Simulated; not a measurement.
# Run report: CH3ClFSi, single-point calculation

- system: CH3ClFSi, multiplicity 2
- method: B3LYP/def2-SVP, UKS

The geometry was optimised with PBE0/def2-SVP.

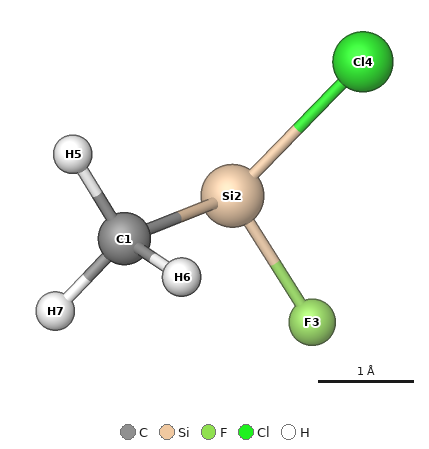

*The structure as given in the input (ball-and-stick view, seen at a tilt; atoms are numbered from 1 in the order of the input).*

The input
```yaml
crystal:
  periodic: [false, false, false]
  atoms:
    - {symbol: C, position_ang: [-1.143536, -0.184484, 0.506165]}
    - {symbol: Si, position_ang: [0.595354, 0.206895, -0.058432]}
    - {symbol: F, position_ang: [1.563259, 0.208999, 1.250504]}
    - {symbol: Cl, position_ang: [0.644940, 2.117841, -0.857358]}
    - {symbol: H, position_ang: [-1.842100, -0.136323, -0.341793]}
    - {symbol: H, position_ang: [-1.449352, 0.555075, 1.264199]}
    - {symbol: H, position_ang: [-1.188664, -1.189902, 0.950615]}
basis:
  gaussian:
    orbitals: def2-SVP
hamiltonian:
  xc: {name: B3LYP}
magnetization:
  spin_polarized: true
  initial_magnetization: 1
```

Launched with:
```bash
dft run job.yaml --threads 1 --pin off --max-ram 3480MiB --events-out events.jsonl --progress --plain --runs-dir runs
```

Log
```
Functional definition: B3LYP
  name "B3LYP"
  parameter a0 = 0.2
  parameter ax = 0.72
  parameter ac = 0.81
  exchange = (1 - a0 - ax)*slater_x + ax*b88_x + a0*exact_x
  correlation = (1 - ac)*vwn_rpa_c + ac*lyp_c
755 factors; integrals over basis functions are off by at most 9.2e-4 eV
mean field evaluation 1: about -24190.3162 eV, gradient 3.7e1 eV
mean field evaluation 2: about -24184.9020 eV, gradient 5.1e1 eV
mean field evaluation 4: about -24196.4022 eV, gradient 2.6e0 eV
mean field evaluation 8: about -24196.4887 eV, gradient 1.6e-1 eV
mean field evaluation 16: about -24196.4888 eV, gradient 4.9e-5 eV
mean field -24196.48882869 eV, -889.2045634853 hartree, gradient 5.0e-5 eV, S^2 0.751316; 0 other end points of the search recorded, 0 dependent functions left out
reference -24196.48904498 eV, -889.2045714338 hartree; 25, 24 occupied and 54, 55 virtual orbitals, 755 factors
Total energy: -24196.48904498 eV, -889.2045714338 hartree
```

Key numbers

```tsv
quantity	value
outcome	converged
total energy	−889.204571 hartree
basis functions	79
⟨S²⟩	0.751
SCF solution under orbital rotations	stable
hardware	1 thread of Intel Xeon @ 2.50GHz (Skylake/Cascade Lake), 32 GiB of memory available, shared host
wall time	3.6 s
peak memory	0.21 GiB
```
